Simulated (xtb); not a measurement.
Energy and gradient calculation, with input and output: C$_{2}$H$_{5}$FGaN

The run: energy and gradient calculation of C$_{2}$H$_{5}$FGaN, SMILES C=[C](N)[GaH][F]. Method and program: GFN-FF (xtb 6.7.1).

A bond length was changed on purpose from its optimised value.

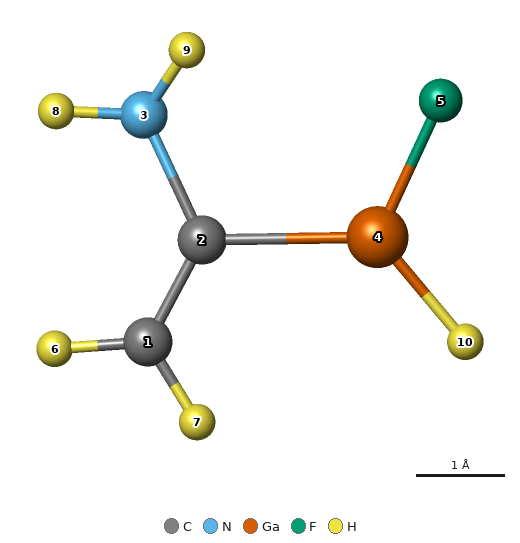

Figure 1. The structure (ball-and-stick view, seen on its broad side; atoms are numbered from 1 in the order of the input). Sticks mark near contacts.

## Input (mol.xyz)
```
10

C      1.11218     0.55409     1.08922
C      0.16399     0.11733     0.26007
N     -1.35764    -0.13764     0.62884
Ga     0.67916    -0.48427    -1.59630
F     -0.64577    -0.91816    -2.66307
H      0.90365     0.85400     2.10572
H      2.13734     0.61465     0.75751
H     -1.70453     0.29761     1.47320
H     -2.00551    -0.10702    -0.14955
H      2.10670    -0.55778    -2.24242
```

## File detailed.inp
```
$chrg 0
$spin 0
$end
```

Hardware: 1 thread of Intel Xeon (Granite Rapids), 128 GiB of memory available, shared host.

Launch command:
```bash
xtb --gff --input detailed.inp --grad -- mol.xyz | tee mol.out
```

## Output
```
* xtb version 6.7.1
   ID    Z sym.   atoms
    1    6 C      1, 2
    2    7 N      3
    3   31 Ga     4
    4    9 F      5
    5    1 H      6-10

           -------------------------------------------------
          |                Calculation Setup                |
           -------------------------------------------------

          program call               : xtb --gff --input detailed.inp --grad -- mol.xyz
          coordinate file            : mol.xyz
          omp threads                :                     1

          ==================== Thresholds ====================
          CN  :   150.00000
          rep :   500.00000
          disp:  2500.00000
          HB1 :   250.00000
          HB2 :   450.00000

          Pauling EN used:
          Z : 1  EN :  2.20
          Z : 6  EN :  2.55
          Z : 7  EN :  3.04
          Z : 9  EN :  3.98
          Z :31  EN :  1.81
          electric field strengths (au): 0.000

           -------------------------------------------------
          |           Force Field Initialization            |
           -------------------------------------------------

          distances ...
          ----------------------------------------
          generating topology and atomic info file ...
          pair mat ...
          computing topology distances matrix with Floyd-Warshall algo ...
          making topology EEQ charges ...
          #fragments for EEQ constrain: 1
          ----------------------------------------
          generating topology and atomic info file ...
          pair mat ...
          computing topology distances matrix with Floyd-Warshall algo ...
          making topology EEQ charges ...
          #fragments for EEQ constrain: 1
          rings ...
          # BATM   48
          # H in HB   5

  atom   neighbors  erfCN metchar sp-hybrid imet pi  qest     coordinates
    1  C       3    2.81   0.00         2    0    1  -0.048    2.101716    1.047078    2.058327
    2  C       3    2.75   0.00         2    0    1   0.050    0.309896    0.221722    0.491461
    3  N       3    2.77   0.00         3    0    1  -0.288   -2.565568   -0.260102    1.188335
    4  Ga      3    2.78   0.09         2    1    0   0.093    1.283426   -0.915138   -3.016570
    5  F       1    0.98   0.00         0    0    0  -0.278   -1.220328   -1.735071   -5.032473
    6  H       1    0.97   0.00         0    0    0   0.065    1.707651    1.613826    3.979234
    7  H       1    0.97   0.00         0    0    0   0.065    4.038987    1.161520    1.431486
    8  H       1    0.98   0.00         0    0    0   0.143   -3.221095    0.562401    2.783945
    9  H       1    0.98   0.00         0    0    0   0.143   -3.789865   -0.202238   -0.282609
   10  H       1    0.95   0.01         0    0    0   0.056    3.981086   -1.054051   -4.237560

          #atoms :   10
          #bonds :   9
          #angl  :   12
          #tors  :   15
          #nmol  :   1
          #optfrag :   1
           -------------------------------------------------
          |                   G F N - F F                   |
          |          A general generic force-field          |
          |                  Version 1.0.3                  |
           -------------------------------------------------
          Number of HB bonds (bound hydrogen)     132
          Number of HB bonds (unbound hydrogen)   48
          Number of XB bonds                      0

 E+G (total)                   0 d,  0 h,  0 min,  0.000 sec
 distance/D3 list               ...        0 min,  0.000 sec (  0.742%)
 non bonded repulsion           ...        0 min,  0.000 sec ( 13.691%)
 dCN                            ...        0 min,  0.000 sec (  4.736%)
 EEQ energy and q               ...        0 min,  0.000 sec (  8.049%)
 D3                             ...        0 min,  0.000 sec ( 11.863%)
 EEQ gradient                   ...        0 min,  0.000 sec (  2.568%)
 bonds                          ...        0 min,  0.000 sec (  8.158%)
 bend and torsion               ...        0 min,  0.000 sec ( 14.563%)
 bonded ATM                     ...        0 min,  0.000 sec (  6.739%)
 HB/XB (incl list setup)        ...        0 min,  0.000 sec ( 23.190%)

         :::::::::::::::::::::::::::::::::::::::::::::::::::::
         ::                     SUMMARY                     ::
         :::::::::::::::::::::::::::::::::::::::::::::::::::::
         :: total energy              -1.408961995433 Eh    ::
         :: gradient norm              0.138842708072 Eh/a0 ::
         ::.................................................::
         :: bond energy               -1.422903927972 Eh    ::
         :: angle energy               0.002908237415 Eh    ::
         :: torsion energy             0.000940877310 Eh    ::
         :: repulsion energy           0.057710931597 Eh    ::
         :: electrostat energy        -0.042935061386 Eh    ::
         :: dispersion energy         -0.003955543068 Eh    ::
         :: HB energy                 -0.000007923378 Eh    ::
         :: XB energy                  0.000000000000 Eh    ::
         :: bonded atm energy         -0.000719585951 Eh    ::
         :: external energy            0.000000000000 Eh    ::
         :: add. restraining           0.000000000000 Eh    ::
         :: total charge               0.000000000000 e     ::
         :::::::::::::::::::::::::::::::::::::::::::::::::::::

           -------------------------------------------------
          |                Property Printout                |
           -------------------------------------------------

molecular dipole:
                 x           y           z       tot (Debye)
 q only:        0.571       0.620       1.064       3.450

           -------------------------------------------------
          | TOTAL ENERGY               -1.408961995433 Eh   |
          | GRADIENT NORM               0.138842708072 Eh/α |
           -------------------------------------------------
########################################################################
[WARNING] Runtime exception occurred
-1- gfnff_setup: Could not read topology file.
########################################################################

------------------------------------------------------------------------
------------------------------------------------------------------------
 total:
 *  cpu-time:     0 d,  0 h,  0 min,  0.002 sec
 * ratio c/w:     1.000 speedup
 SCF:
 *  cpu-time:     0 d,  0 h,  0 min,  0.000 sec
 * ratio c/w:     0.989 speedup
```

## Standard error
```
normal termination of xtb
```

## Key numbers

```csv
quantity,value
outcome,converged
total energy,−1.408962 hartree
dispersion energy,−0.003956 hartree
largest force,5.481 eV/Å
dipole moment,3.45 D
peak memory,0.067 GiB
```
